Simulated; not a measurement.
Sc$_{2}$Al$_{3}$N$_{5}$: single-point calculation

- system: Sc$_{2}$Al$_{3}$N$_{5}$ (I4/mmm, 10 atoms in the cell)
- method: DFT, PBE, plane waves, PAW, no spin polarisation

The structure was made by a generator, so it may or may not be a known phase.

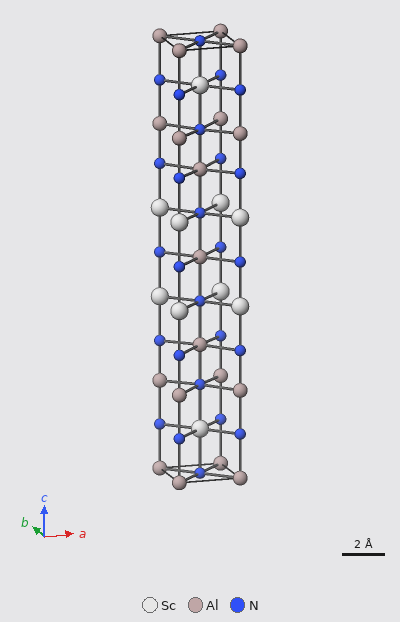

Figure 1. The structure as given in the input (ball-and-stick view of the cell 2 times as large as that of the calculation, set on its symmetry axes, seen slightly off an axis). Near neighbours in the crystal (not all of them lie inside the picture): Sc has 6 N at 2.15 to 2.18 Å; Al has 6 N at 1.96 to 2.16 Å; N has 2 Al at 2.14 to 2.16 Å and 4 Sc at 2.15 Å; N has 5 Al at 1.96 to 2.15 Å and 1 Sc at 2.17 Å; N has 4 Al at 2.15 Å and 2 Sc at 2.18 Å.

Input
```yaml
crystal:
  lattice:
    - [-1.5221845203, 1.5221845203, 10.615220469]
    - [1.5221845203, -1.5221845203, 10.615220469]
    - [1.5221845203, 1.5221845203, -10.615220469]
  atoms:
    - { symbol: Sc, position: [0.6026061968, 0.6026061968, 0.0] }
    - { symbol: Sc, position: [0.3973938032, 0.3973938032, 0.0] }
    - { symbol: Al, position: [0.0, 0.0, 0.0] }
    - { symbol: Al, position: [0.2027385722, 0.2027385722, 0.0] }
    - { symbol: Al, position: [0.7972614278, 0.7972614278, 0.0] }
    - { symbol: "N", position: [0.1018759419, 0.1018759419, 0.0] }
    - { symbol: "N", position: [0.7050298628, 0.7050298628, 0.0] }
    - { symbol: "N", position: [0.2949701372, 0.2949701372, 0.0] }
    - { symbol: "N", position: [0.8981240581, 0.8981240581, 0.0] }
    - { symbol: "N", position: [0.5, 0.5, 0.0] }
basis:
  ecutwfc: 420
kpoints:
  mp_grid: { grid: [12, 12, 12] }
hamiltonian:
  xc: pbe
scf:
  occupations: { method: gaussian, width: 0.02 }
  mixing: { preconditioner: local_kerker }
output:
  forces: true
  eigenvalues: true
  stress: true
```

Machine: 4 threads of Intel Xeon @ 2.50GHz (Skylake/Cascade Lake), 189 GiB of memory available, shared host.

Run as:
```bash
dft run input.yaml --threads 4 --pin off --max-ram 8192MiB --backend cpu --events-out ev --progress --plain --runs-dir out
```

The program's output
```
basis.fft_grid_basis auto: the FFT boxes are laid along the combinations [[1, 0, 1], [0, 1, 1], [0, 0, 1]] of the cell's own vectors, 3.044, 3.044 and 10.831 Å long. The dense box has 24×24×75 points. Along the cell's own vectors, as sized, it would have 75×75×75, 9.77 times as many. Of the 16 symmetry operations that the crystal satisfies within crystal.symmetry.tolerance (time reversal apart; of a slab, those that keep its plane) the dense box along the cell's own vectors carries 16, and the one as laid loses 12 of those. basis.fft_grid_basis: typed keeps the cell's own vectors: state it where this run's energies or levels are differenced outside the engine with another run's, or held beside a run that keeps those vectors.
Engine: dft, x86_64-unknown-linux-gnu
Pseudopotentials: kind: paw
Pseudopotential: Sc, paw, valence charge 11, recommended cutoff 420 eV (normal), Sc.paw
Pseudopotential: Al, paw, valence charge 3, recommended cutoff 420 eV (normal), Al.paw
Pseudopotential: N, paw, valence charge 5, recommended cutoff 420 eV (normal), N.paw
Functional definition: PBE
  parameter kappa = 0.804
  parameter beta = 0.06672455060314922
  exchange = pbe_x(kappa = kappa, mu = beta*pi^2/3)
  correlation = pbe_c(beta = beta)
Crystal: 10 atoms, lattice volume = 98.384 Å³
Basis set: ecut = 420 eV, 1879 PW (Γ), FFT grids on a1+a3, a2+a3, a3, exchange–correlation on 48×48×150 points (8 copies of the dense FFT grid, shifted against one another)
Bands: 38, of which v1, the nominal top of the filled ones, is band 28 counted from 1 (27 counted from 0)
Symmetry: 16 space group operations
Space group: I4/mmm (ITA 139), of the structure as read, at distance tolerance 4.6e-5 Å
k-points: 163 of 1728
Non-local potential: Sc, projectors of the file, l = 0: 3, l = 1: 2, l = 2: 3, l = 3: 1
Non-local potential: Al, projectors of the file, l = 0: 2, l = 1: 2, l = 2: 1
Non-local potential: N, projectors of the file, l = 0: 2, l = 1: 2, l = 2: 1
PAW form: soft (Blöchl's): semilocal exchange-correlation on the pseudo side does not see the compensation charge
PAW one-centre angular grid: Sc, 590 points (default); XC on 64 Gauss nodes
PAW one-centre angular grid: Al, 110 points (default); XC on 64 Gauss nodes
PAW one-centre angular grid: N, 110 points (default); XC on 64 Gauss nodes
Initial density: superposition of atomic densities (neutral atoms: chi_scale 0, normalization atom), corrected by the library's trained network
Initial wavefunctions: pseudopotential atomic-orbital guess
Functional: x = pbe(κ = 0.804, μ = 0.2195149727645171), c = pbe(β = 0.06672455060314922)
SCF iter   1: F=—  HF=-7817.505888 eV  |F-HF|=—  |Δ(HF+E_count)|=         —  Δρ=2.50e-3  dr2=1.67e-2  ethr=1.77e-3  ⟨swp⟩=6.7  Hψ=27860  notcnv=0  defer=9
SCF iter   2: F=—  HF=-7817.502708 eV  |F-HF|=—  |Δ(HF+E_count)|=   3.18e-3  Δρ=1.26e-3  dr2=2.50e-3  ethr=2.99e-5  ⟨swp⟩=2.1  Hψ=8440  notcnv=0  defer=572
SCF iter   3: F=—  HF=-7817.502355 eV  |F-HF|=—  |Δ(HF+E_count)|=   3.53e-4  Δρ=5.07e-4  dr2=2.58e-4  ethr=4.47e-6  ⟨swp⟩=2.0  Hψ=8373  notcnv=0  defer=419
automatic band count: iteration 3 solves 37 bands in place of 38: the levels show a gap, and the empty bands left out lie too high to hold charge; the band table lists the bands solved (type scf.n_extra_bands for more)
SCF iter   4: F=—  HF=-7817.502319 eV  |F-HF|=—  |Δ(HF+E_count)|=   3.54e-5  Δρ=2.10e-4  dr2=3.69e-5  ethr=4.61e-7  ⟨swp⟩=2.1  Hψ=7313  notcnv=0  defer=419
SCF iter   5: F=—  HF=-7817.502483 eV  |F-HF|=—  |Δ(HF+E_count)|=   1.64e-4  Δρ=6.14e-5  dr2=4.44e-6  ethr=6.59e-8  ⟨swp⟩=2.0  Hψ=9469  notcnv=0  defer=420
SCF iter   6: F=—  HF=-7817.502482 eV  |F-HF|=—  |Δ(HF+E_count)|=   9.40e-7  Δρ=1.75e-5  dr2=2.02e-7  ethr=7.93e-9  ⟨swp⟩=2.0  Hψ=8470  notcnv=0  defer=420
SCF iter   7: F=-7817.502482 eV  HF=-7817.502482 eV  |F-HF|=6.57e-9  |Δ(HF+E_count)|=   1.03e-9  Δρ=4.32e-6  dr2=1.41e-8  ethr=1.79e-10  ⟨swp⟩=9.2  Hψ=22052  notcnv=0
SCF 1 converged in 7 iterations: F = -7817.502482 eV  dr2 = 1.41e-8
  greatest PAW one-centre occupation: 0.998 electrons in one spin orbital (limit 2), on the Sc atom at site 1 (counted from 0), in its partial waves of l = 0
SCF converged after 7 iterations
Free energy (F): -7817.502482 eV
Harris-Foulkes:  -7817.502482 eV  (|F-HF|=6.57e-9)
Internal energy: -7817.502482 eV  (E = F + TS)
E sigma→0 (E₀):  -7817.502482 eV
Fermi energy:    11.962488 eV
--- Per-component energies (eV) ---
  E_band       = -94.673975
  E_kinetic    = 1271.226173
  E_local      = -2647.472792  (includes V_loc(G=0)·N_el)
  E_nonlocal   = 411.846851
  E_hartree    = 974.400421
  E_xc         = -640.971839
  E_vxc        = -744.542239  (∫ρ·V_xc dr)
  E_paw        = -3946.470160  (= ΣΔE_a)
  E_vpaw       = -334.535205  (= ΣTr[D̂ρ^β])
  E_aug_tail   = 0.000498  (compensation charges beyond the density's cutoff)
  E_ewald      = -3240.061634
  E_smearing   = -0.000000  (= −TS)
  E_closure    = -0.000000  (closes the sum)
  Σ components = -7817.502482   (vs F -7817.502482, Δ=0.00e0)
--- Forces (eV/Å), atoms counted from 1 ---
  atom   1  Sc     0.00000000    -0.00000000    -0.00021812
  atom   2  Sc     0.00000000    -0.00000000     0.00021812
  atom   3  Al     0.00000000     0.00000000     0.00000000
  atom   4  Al     0.00000000     0.00000000     0.00460555
  atom   5  Al     0.00000000     0.00000000    -0.00460555
  atom   6  N      0.00000000     0.00000000    -0.00142061
  atom   7  N      0.00000000     0.00000000     0.00131848
  atom   8  N      0.00000000     0.00000000    -0.00131848
  atom   9  N     -0.00000000    -0.00000000     0.00142061
  atom  10  N     -0.00000000     0.00000000     0.00000000
  max |Σ_I F_I| component: 2.17e-18 eV/Å
--- Stress (GPa, compression-positive) ---
       -0.000220       0.000000       0.000000
        0.000000      -0.000220       0.000000
        0.000000       0.000000      -0.001842
  P = ⅓ Tr σ = -0.0008 GPa (-0.008 kbar)
--- Band table (eV; the first three rows and the last of 163) ---
  k-point 0: bands = ["-36.2164", "-36.2159", "-15.0700", "-15.0342", "-14.7144", "-14.7144", "-14.7134", "-14.7134", "-4.5504", "-3.4651", "-2.9408", "-1.8830", "-1.6913", "6.1360", "6.4645", "8.2896", "8.3678", "8.9305", "8.9305", "9.5038", "9.5038", "10.3690", "10.3690", "11.1656", "11.1656", "11.2622", "11.5935", "11.5935", "12.3487", "12.4548", "14.4692", "15.7215", "15.7215", "16.0327", "16.2578", "16.2716", "16.5476"]
  k-point 1: bands = ["-36.2088", "-36.2083", "-15.0599", "-15.0251", "-14.7606", "-14.7593", "-14.7435", "-14.7426", "-4.3923", "-3.3159", "-2.7794", "-1.7700", "-1.6213", "6.1569", "6.3367", "7.7999", "7.9109", "8.4985", "9.0732", "9.3266", "9.4159", "9.9817", "10.4148", "10.4289", "10.6436", "10.6515", "11.1002", "11.2452", "13.2209", "13.2980", "15.1650", "15.5065", "15.9299", "16.2927", "16.3932", "16.4187", "16.7692"]
  k-point 2: bands = ["-36.1881", "-36.1877", "-15.0329", "-15.0008", "-14.8724", "-14.8706", "-14.8228", "-14.8217", "-3.9430", "-2.9078", "-2.3865", "-1.5220", "-1.4651", "6.0070", "6.0866", "7.1107", "7.5784", "7.6717", "8.2056", "8.8439", "8.9594", "9.0296", "9.2423", "9.8803", "10.0464", "10.5961", "10.8123", "10.8313", "14.6824", "14.7323", "14.9597", "16.1050", "16.2128", "16.3593", "16.7749", "17.0847", "17.1634"]
  k-point 162: bands = ["-36.2164", "-36.2159", "-15.0689", "-15.0353", "-14.7144", "-14.7144", "-14.7134", "-14.7134", "-4.4916", "-3.7232", "-2.4087", "-2.3310", "-1.5771", "6.1283", "6.9501", "6.9939", "8.9274", "8.9274", "9.5062", "9.5062", "9.9214", "10.3561", "10.3624", "10.3624", "11.3359", "11.3359", "11.4096", "11.4096", "12.3313", "12.4745", "14.8747", "15.8544", "15.9174", "15.9174", "16.2583", "16.2710", "16.3577"]
```

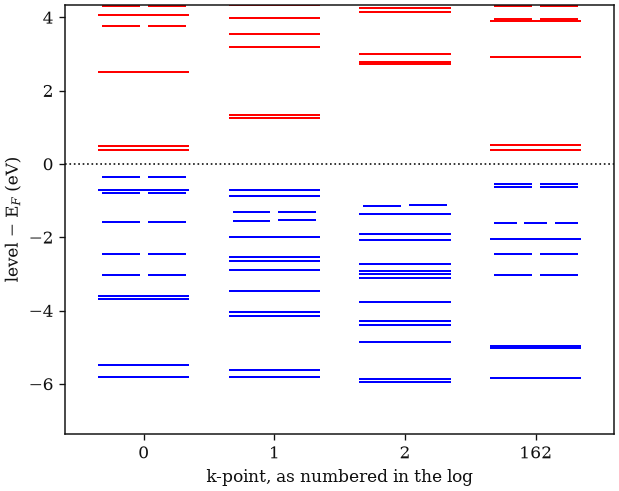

Figure 2. Kohn–Sham levels near the Fermi level (dotted) at the few k-points that the log prints; levels within 0.02 eV of each other stand side by side. Among these points the highest filled and lowest empty levels are 0.74 eV apart, which is the gap on the mesh.

Summary

```tsv
quantity	value
outcome	converged
space group (tolerance 0.01 Å)	I4/mmm (139)
electrons treated	56
free energy	−7817.5025 eV
Fermi energy	11.962 eV
gap on the k-point mesh	0.74 eV
pressure	0.00 GPa
largest force (length of the vector)	0.005 eV/Å
wall time	23 s (CPU time 68 s)
peak memory	0.75 GiB
```

Notes

Settings chosen away from the usual ones: scf.mixing.preconditioner set to local_kerker.
